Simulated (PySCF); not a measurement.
Geometry relaxation, with input and output: SiAsH5

System: SiAsH5, SMILES [SiH3][AsH2].
Method: PBE0-D3(BJ)/def2-SVP geometry optimisation, gas phase (PySCF 2.14.0).

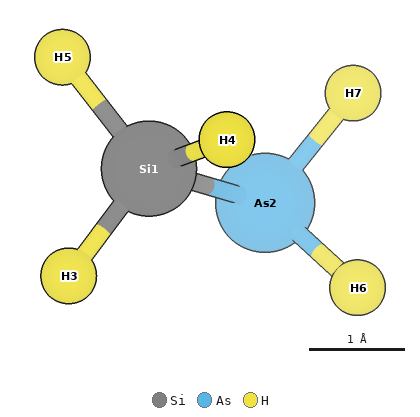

*The structure as given in the input (ball-and-stick view, seen at a tilt; atoms are numbered from 1 in the order of the input).*

Bond lengths as drawn: As–H 1.50 Å, As–Si 2.31 Å and H–Si 1.44 to 1.50 Å.

**Results in brief**

| quantity | value |
| --- | --- |
| outcome | converged |
| total energy | −2527.601449 hartree |
| dipole moment | 0.52 D |
| point group | Cs |
| hardware | 1 CPU thread, shared host |
| wall time | 6.2 s |
| peak memory | 0.38 GiB |

**The input**
```
{"job": {"xc": "PBE0", "basis": "def2-SVP", "d3": "d3bj", "grid": 2, "kind": "geom", "shake": 0.01}, "charge": 0, "multiplicity": 1}
Si    -0.677250    -0.482080     0.083227
As     1.192352     0.469213    -0.890125
H     -0.608101    -1.923735     0.058549
H     -0.915929    -0.047023     1.462935
H     -1.887911    -0.096117    -0.714525
H      2.031046     0.207662     0.326229
H      0.896412     1.838076    -0.349138
```

The first line tells a small driver script what to run in PySCF; the rest is the geometry in Å.

Run as:
```bash
OMP_NUM_THREADS=1 python <driver script> task.json out
```

**What the program printed**
```
step   0  E = -2527.59837532  max force = 0.019698
step   1  E = -2527.60135515  max force = 0.004214
step   2  E = -2527.60144592  max force = 0.000638
step   3  E = -2527.60144908  max force = 0.000228
optimisation converged
```

**Trajectory as extended XYZ (Å, eV, eV/Å), 4 frames, from step=0 to step=3**
```
7
Properties=species:S:1:pos:R:3:forces:R:3 step=0 energy=-68779.45509
Si   -0.6773   -0.4821    0.0832   -0.8720   0.6454  -0.1596
As    1.1924    0.4692   -0.8901    0.5225   0.0060  -0.6888
H    -0.6081   -1.9237    0.0585    0.2064  -1.0129  -0.0455
H    -0.9159   -0.0470    1.4629   -0.0282   0.1595   0.5418
H    -1.8879   -0.0961   -0.7145    0.0978   0.0295  -0.0212
H     2.0311    0.2077    0.3262    0.3406  -0.2622   0.3307
H     0.8964    1.8381   -0.3491   -0.2671   0.4348   0.0427
7
Properties=species:S:1:pos:R:3:forces:R:3 step=1 energy=-68779.53618
Si   -0.7241   -0.4661    0.0920    0.1165  -0.0008   0.0194
As    1.2153    0.4608   -0.9166    0.0220   0.1453   0.2167
H    -0.5764   -1.9508    0.0531   -0.0400  -0.0372   0.0124
H    -0.9209   -0.0287    1.5084   -0.0133  -0.0053  -0.0308
H    -1.9085   -0.0685   -0.7222   -0.0469   0.0071  -0.0120
H     2.0705    0.1499    0.3202   -0.0929   0.0268  -0.1345
H     0.8695    1.8619   -0.3921    0.0547  -0.1360  -0.0712
7
Properties=species:S:1:pos:R:3:forces:R:3 step=2 energy=-68779.53865
Si   -0.7201   -0.4691    0.0922    0.0328   0.0024  -0.0203
As    1.2166    0.4676   -0.9121   -0.0184  -0.0011   0.0107
H    -0.5842   -1.9566    0.0554   -0.0112  -0.0004   0.0021
H    -0.9229   -0.0323    1.5062   -0.0069   0.0021   0.0030
H    -1.9083   -0.0696   -0.7207   -0.0043  -0.0035   0.0045
H     2.0656    0.1561    0.3163    0.0124  -0.0070   0.0037
H     0.8787    1.8624   -0.3946   -0.0043   0.0075  -0.0038
7
Properties=species:S:1:pos:R:3:forces:R:3 step=3 energy=-68779.53874
Si   -0.7190   -0.4695    0.0916    0.0117   0.0013  -0.0055
As    1.2167    0.4686   -0.9109   -0.0058  -0.0026   0.0027
H    -0.5867   -1.9574    0.0556   -0.0031   0.0005   0.0003
H    -0.9243   -0.0326    1.5054   -0.0030   0.0006   0.0014
H    -1.9079   -0.0704   -0.7205   -0.0004  -0.0007   0.0004
H     2.0686    0.1562    0.3157    0.0032  -0.0014   0.0001
H     0.8778    1.8636   -0.3943   -0.0025   0.0022   0.0006
```

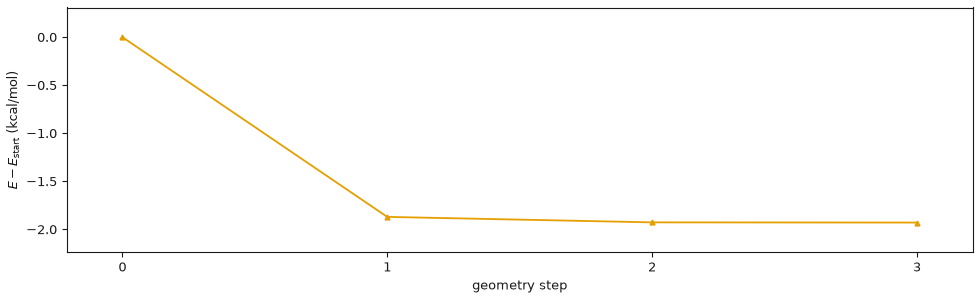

*Progress of the relaxation, step by step (steps are counted from 0).*

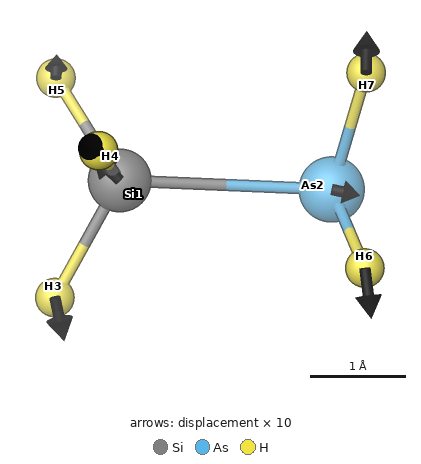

*The starting structure with the displacements as black arrows, magnified 10 times (ball-and-stick view, seen at a tilt). The two geometries are laid on each other by the best rigid fit.*

The largest move after the best rigid fit is that of H6, 0.054 Å. Largest moves by element: H 0.054 Å, Si 0.041 Å, As 0.031 Å. Distances before and after: Si1–As2 2.313 → 2.373 Å, Si1–H3 1.444 → 1.494 Å, Si1–H4 1.466 → 1.494 Å, As2–H6 1.500 → 1.526 Å. Among the angles that change: H6–As2–H7 88.7° → 92.2°, As2–Si1–H3 111.4° → 108.1°, H3–Si1–H5 106.6° → 108.9°. After 3 geometry steps the energy has fallen by 1.93 kcal/mol. Largest force component: 1 eV/Å at the start, 0.012 eV/Å at the end. (Atoms are counted from 1 in the order of the input.)

Hardware: one thread of AMD EPYC 9R45. The machine was shared with other jobs.
